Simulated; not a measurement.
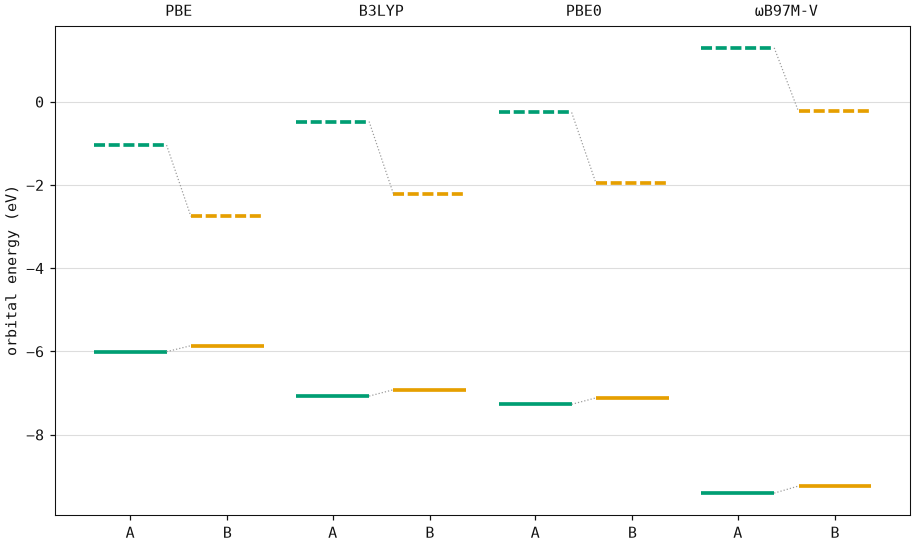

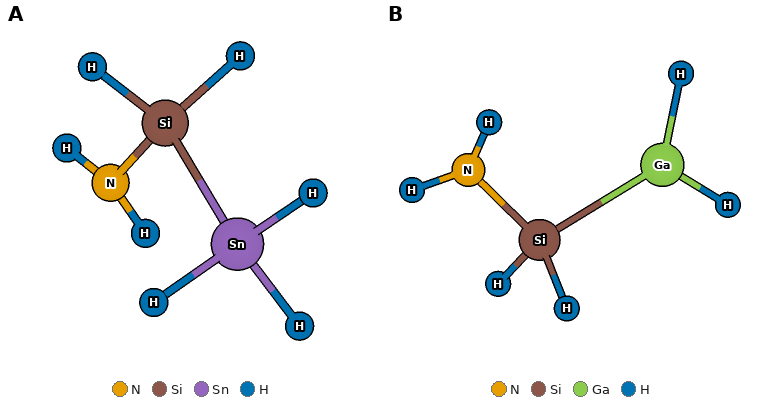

One change: A, SnSiNH₇ (SMILES N[SiH2][SnH3]), becomes B, GaSiNH₆ (SMILES N[SiH2][GaH2]). SnH₃ on Si is replaced by GaH₂. HOMO (solid) and LUMO (dashed) computed in def2-TZVPP at PBE0-D4/def2-TZVP geometries, both minima by their frequencies, gas phase. Empty levels above zero depend strongly on the basis.

Q: What does the change do to HOMO and LUMO?

A: PBE: the HOMO rises by 0.14 eV, the LUMO falls by 1.71 eV, and the separation goes from 4.96 to 3.11 eV. B3LYP: the HOMO rises by 0.15 eV, the LUMO falls by 1.74 eV, and the separation goes from 6.60 to 4.71 eV. PBE0: the HOMO rises by 0.15 eV, the LUMO falls by 1.70 eV, and the separation goes from 7.01 to 5.16 eV. ωB97M-V: the HOMO rises by 0.17 eV, the LUMO falls by 1.53 eV, and the separation goes from 10.70 to 9.00 eV.

Q: Do the functionals agree on the effect?

A: They agree on the direction for both levels; the HOMO shift lies between 0.14 and 0.17 eV and the LUMO shift between −1.74 and −1.53 eV, while the separations themselves differ by up to 5.9 eV between functionals.

Known limits of this run: core potentials past krypton; spin-orbit coupling is left out, and with Sn it can shift these values.
